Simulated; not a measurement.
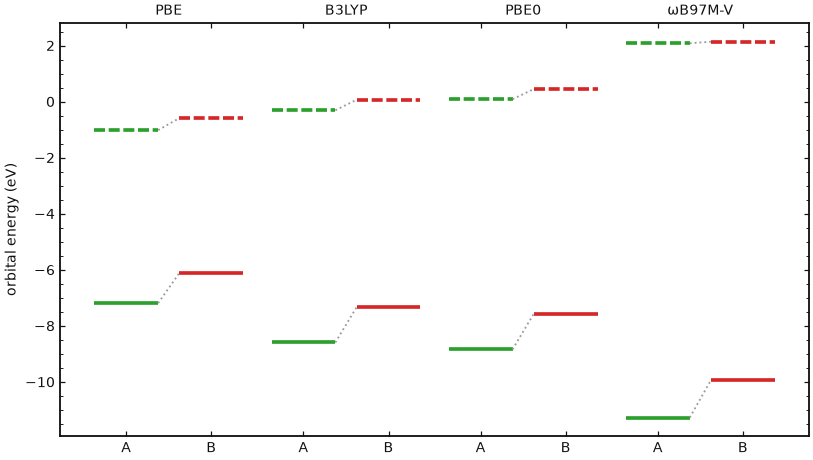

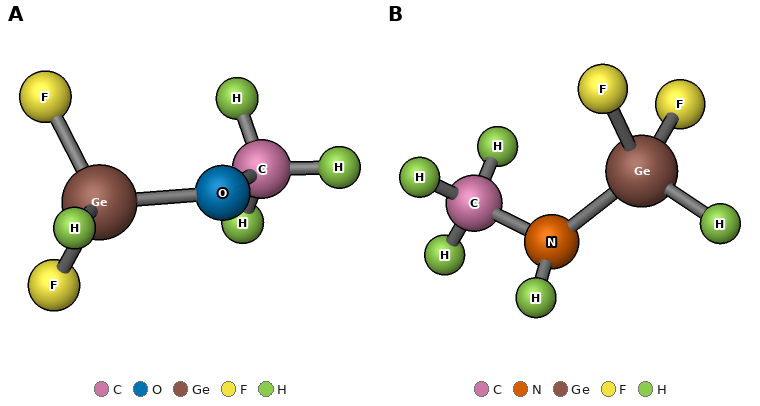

One change: A, CH₄F₂GeO (SMILES C[O][GeH]([F])[F]), becomes B, CH₅F₂GeN (SMILES C[NH][GeH]([F])[F]). CH₃O (bound through O) on Ge is replaced by CH₄N (bound through N). HOMO (solid) and LUMO (dashed) computed in def2-TZVPP at PBE0-D4/def2-TZVP geometries, both minima by their frequencies, gas phase. Empty levels above zero depend strongly on the basis.

**What does the change do to HOMO and LUMO?**

PBE: the HOMO rises by 1.08 eV, the LUMO rises by 0.43 eV, and the separation goes from 6.17 to 5.53 eV. B3LYP: the HOMO rises by 1.26 eV, the LUMO rises by 0.38 eV, and the separation goes from 8.28 to 7.40 eV. PBE0: the HOMO rises by 1.28 eV, the LUMO rises by 0.36 eV, and the separation goes from 8.93 to 8.01 eV. ωB97M-V: the HOMO rises by 1.34 eV, the LUMO rises by 0.06 eV, and the separation goes from 13.35 to 12.07 eV.

**Do the functionals agree on the effect?**

They agree on the direction for both levels; the HOMO shift lies between 1.08 and 1.34 eV and the LUMO shift between 0.06 and 0.43 eV, while the separations themselves differ by up to 7.2 eV between functionals.

Caveats: one conformer of each flexible molecule.
